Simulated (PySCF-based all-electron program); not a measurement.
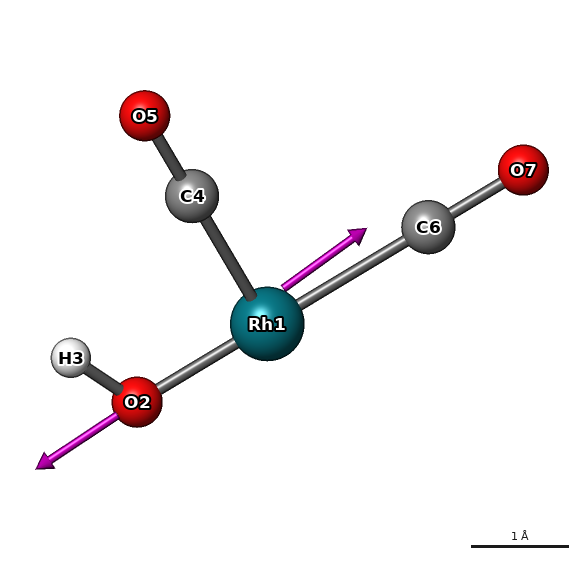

Arrows show the forces on the atoms, 0.06 Å of arrow for 1 eV/Å; forces under a tenth of the largest aren't drawn. Charge 0, singlet. Level of theory: PBE, all-electron, scalar-relativistic (Koelling-Harmon), large uncontracted Gaussian sets (PySCF-based all-electron program).

Which bond do the forces act along most?

Answer. Rh1–O2, now 1.576 Å: the forces push its atoms apart, so a first step downhill lengthens it.

List the force components in the frame of the picture (x right, y up, z towards the viewer), in eV/Å.

```json
{"atom": "Rh1", "Fx": "14.57", "Fy": "10.54", "Fz": "0.74"}
{"atom": "O2", "Fx": "−14.34", "Fy": "−9.50", "Fz": "−0.25"}
{"atom": "H3", "Fx": "−1.36", "Fy": "−0.85", "Fz": "0.01"}
{"atom": "C4", "Fx": "1.34", "Fy": "0.20", "Fz": "−0.35"}
{"atom": "O5", "Fx": "−0.35", "Fy": "0.25", "Fz": "0.26"}
{"atom": "C6", "Fx": "−0.35", "Fy": "−1.19", "Fz": "−0.53"}
{"atom": "O7", "Fx": "0.50", "Fy": "0.55", "Fz": "0.13"}
```
